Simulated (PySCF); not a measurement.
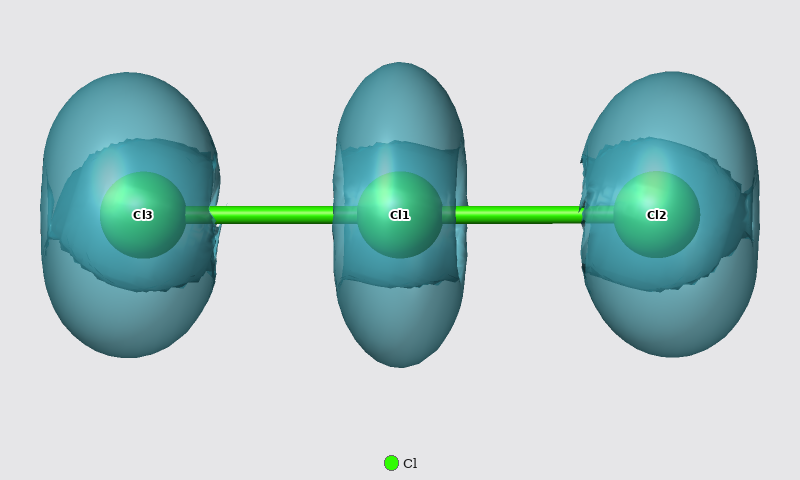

Cl3 (charge −1). Isosurface of the electron localisation function at 0.8 (cyan), seen from one side. Only the valence region is drawn (cores and ρ < 0.01 e/Å³ removed).

Geometry: PBE0-D3(BJ)/def2-TZVPD.

Level of theory: PySCF 2.14.0, wB97M-D3(BJ)/def2-TZVPD, SCF density, gas phase.

| atom | x (Å) | y (Å) | z (Å) |
| --- | --- | --- | --- |
| Cl | 1.1100 | 0.2215 | -0.3896 |
| Cl | -1.0755 | -0.1397 | 0.2039 |
| Cl | 3.2963 | 0.5826 | -0.9831 |

Where are the electrons localised?

At this value the surface marks out three regions wrapped around Cl (its lone pairs, merged into a ring or cap).

Values along some short contacts:
Cl–Cl (2.29 Å): the ELF peaks at about 0.80 in the valence shell of Cl, 0.8 Å from its nucleus, and is about 0.55 at the midpoint.

Timing: the PySCF run behind this (3 atoms in its input) took 21 s of wall time on one thread of Arm Neoverse N1, with a peak memory of 0.52 GiB. The host was shared with other jobs, which can slow a run.
